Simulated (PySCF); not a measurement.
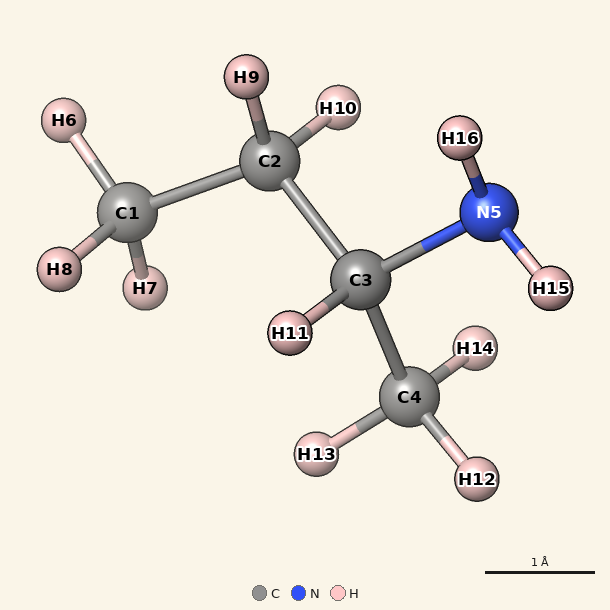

Orthographic view. Distant atoms are faded towards the background colour. The geometry was computed by an optimisation with PBE0-D3(BJ)/def2-SVP. No frequency run is at hand to confirm it as a minimum.

Write a MOL file (V2000) with the atoms in numerical order, bonds sorted by atom number with the orders drawn, and coordinates in the frame of the picture: x right, y up, z towards the viewer, origin at the mean position.

```
C4H11N
                    3D

 16 15  0  0  0  0  0  0  0  0999 V2000
   -1.7500    0.4400   -0.7400 C   0  0  0  0  0  0  0  0  0  0  0  0
   -0.4400    0.9100   -0.1300 C   0  0  0  0  0  0  0  0  0  0  0  0
    0.4000   -0.1800    0.5300 C   0  0  1  0  0  0  0  0  0  0  0  0
    0.8500   -1.2500   -0.4400 C   0  0  0  0  0  0  0  0  0  0  0  0
    1.5800    0.4400    1.1200 N   0  0  0  0  0  0  0  0  0  0  0  0
   -2.3300    1.2900   -1.1300 H   0  0  0  0  0  0  0  0  0  0  0  0
   -1.5800   -0.2500   -1.5800 H   0  0  0  0  0  0  0  0  0  0  0  0
   -2.3700   -0.0800    0.0000 H   0  0  0  0  0  0  0  0  0  0  0  0
   -0.6500    1.6900    0.6300 H   0  0  0  0  0  0  0  0  0  0  0  0
    0.1900    1.4000   -0.8900 H   0  0  0  0  0  0  0  0  0  0  0  0
   -0.2500   -0.6700    1.3000 H   0  0  0  0  0  0  0  0  0  0  0  0
    1.4700   -2.0100    0.0700 H   0  0  0  0  0  0  0  0  0  0  0  0
   -0.0100   -1.7800   -0.8900 H   0  0  0  0  0  0  0  0  0  0  0  0
    1.4500   -0.8100   -1.2500 H   0  0  0  0  0  0  0  0  0  0  0  0
    2.1400   -0.2600    1.6000 H   0  0  0  0  0  0  0  0  0  0  0  0
    1.3100    1.1200    1.8200 H   0  0  0  0  0  0  0  0  0  0  0  0
  1  2  1  0
  1  6  1  0
  1  7  1  0
  1  8  1  0
  2  3  1  0
  2  9  1  0
  2 10  1  0
  3  4  1  0
  3  5  1  0
  3 11  1  0
  4 12  1  0
  4 13  1  0
  4 14  1  0
  5 15  1  0
  5 16  1  0
M  END
```

Cost: the PBE0-D3(BJ)/def2-SVP geometry optimisation behind this (16 atoms in its input) needed 44 s on one thread (processor not recorded).
